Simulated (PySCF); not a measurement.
# C₃H₈O₃Si₂: what the fields show

The calculation's input:

```
{"job": {"kind": "nmr", "xc": "PBE0", "basis": "pcSseg-1"}, "charge": 0, "multiplicity": 1}
C      2.609694    -0.682793     0.220636
Si     1.121107     0.416403     0.574424
O      0.015140    -0.437345     1.433990
Si    -1.585316    -0.579961     1.184885
C     -1.925681     0.693787    -0.204998
C     -0.869536     0.528161    -1.243665
O     -1.062666     0.150092    -2.364248
O      0.381848     0.823361    -0.830448
H      3.059674    -1.031507     1.143863
H      3.365456    -0.131076    -0.328042
H      2.338184    -1.553557    -0.371654
H      1.349165     1.656554     1.303598
H     -1.835881    -1.948958     0.753016
H     -2.227827    -0.169150     2.427209
H     -1.839262     1.690128     0.227366
H     -2.901697     0.584803    -0.669860
```

Launched as:

```sh
OMP_NUM_THREADS=1 python probes_run.py task.json out
```

Geometry: GFN2-xTB.

Method: PySCF 2.14.0, PBE0/pcSseg-1, SCF density, gas phase, non-relativistic.

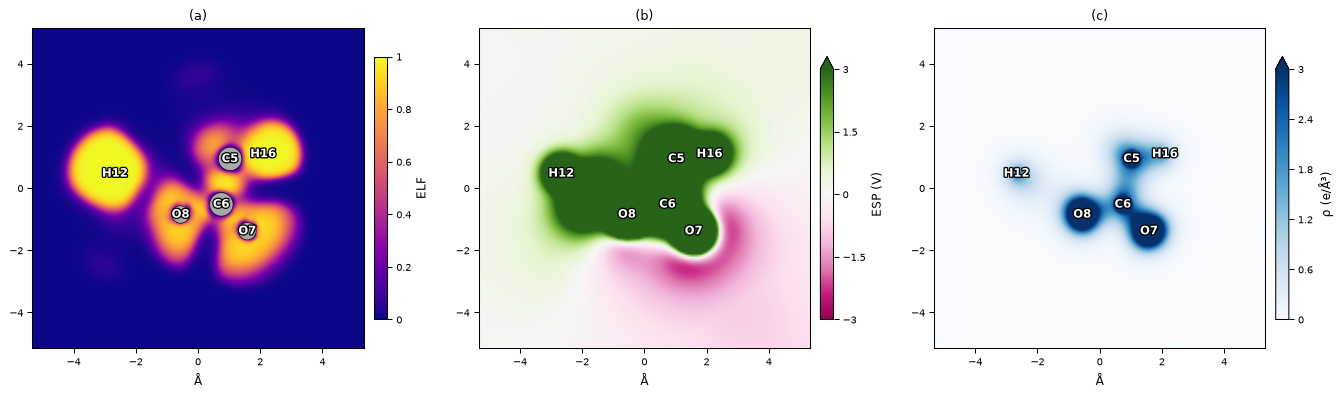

Figure 1. (a) electron localisation function; (b) electrostatic potential; (c) total electron density on the plane of atoms C5, C6 and O8. Grey discs cover the atomic cores in the ELF map.

Q: What do the fields say about this system?

A:
- The section cuts through C, O and H sites.
- C–O (1.20 Å): the density is about 3.4 e/Å³ at the midpoint; the ELF peaks at about 0.85 between the atoms (a multiple bond).
- C–C (1.49 Å): ρ is about 1.8 e/Å³ halfway; the ELF peaks at about 0.95 between the atoms: a shared electron pair.
- C–H (1.09 Å): ρ at the midpoint is about 2 e/Å³; the ELF climbs to about 1 towards the hydrogen, as it does in any bond to H: an ordinary covalent bond to hydrogen.
- C–O (1.35 Å): ρ is about 2.3 e/Å³ halfway, with its minimum of 2 e/Å³ about 0.5 Å from C; the ELF peaks at about 0.85 between the atoms; a shared but strongly polarised pair.
- The ELF also peaks beside O7 and O8, away from the bonds: lone-pair regions.
- In this plane, outside the dense part of the molecule, the potential is most negative (−2.3 V) near O7.

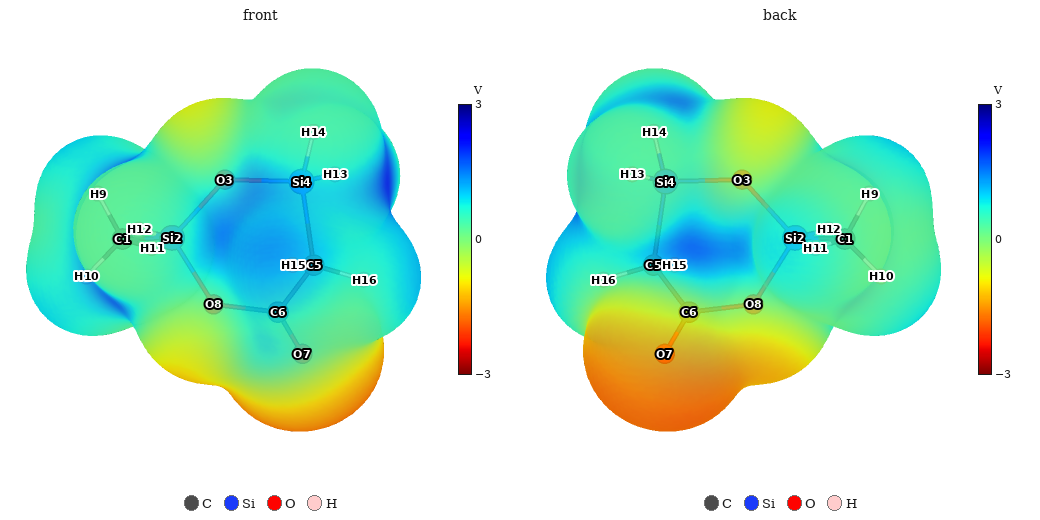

Figure 2. The molecular electrostatic potential painted on the density surface at 0.002 e/bohr³, seen from the front and from behind; the colour scale runs from red (negative) to blue (positive).

Q: Where is the surface potential most negative and most positive?

A: The most negative region (about −1.9 V, or −44 kcal/mol for a unit charge) lies over O7, the most positive (about +1.9 V, or +44 kcal/mol for a unit charge) over Si4. O7 is a likely acceptor of a hydrogen bond.

Time and hardware: the PBE0/pcSseg-1 NMR shielding run behind this (16 atoms in its input) needed 72 s of wall time on one thread of Arm Neoverse N1, with a peak memory of 0.85 GiB. The host was shared, so the time is rough.
